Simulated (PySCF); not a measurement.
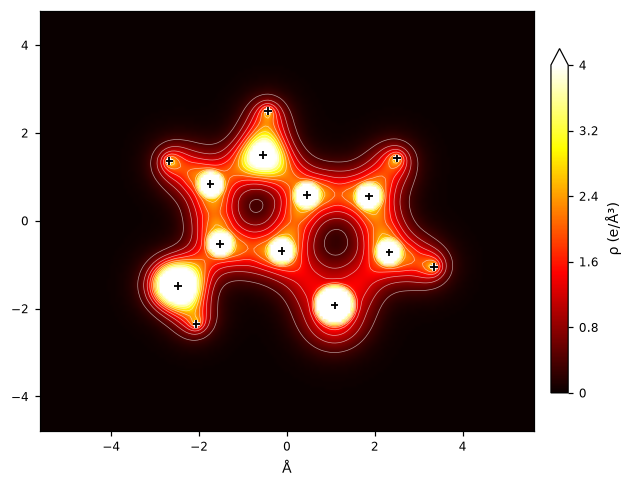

The electron density on a plane through atoms (crosses mark nuclei in the plane).

Theory: PBE0/pcSseg-1, SCF density, gas phase, non-relativistic (PySCF).

Candidates:
A. C₄H₁₄PSi (SMILES CC(C)(C)[SiH2][PH3+]) (charge +1)
B. C₆H₅NOS (SMILES Oc1c[nH]c2ccsc12)
C. C₅H₃O₂S (SMILES O=Cc1ccsc1[O-]) (charge −1)

> Which candidate gave the map?

Candidate B: C₆H₅NOS on the molecular plane, which holds O, C, N, S and H. C–C (1.36 Å): ρ is about 2.2 e/Å³ halfway. C–N (1.36 Å): the density is about 2.3 e/Å³ at the midpoint.

Timing: 3 timed runs behind this (PBE0/pcSseg-1 NMR shielding; inputs of 11 to 20 atoms) needed 30 to 36 s of wall time each, on one thread of Arm Neoverse V1. The hosts were shared with other jobs.
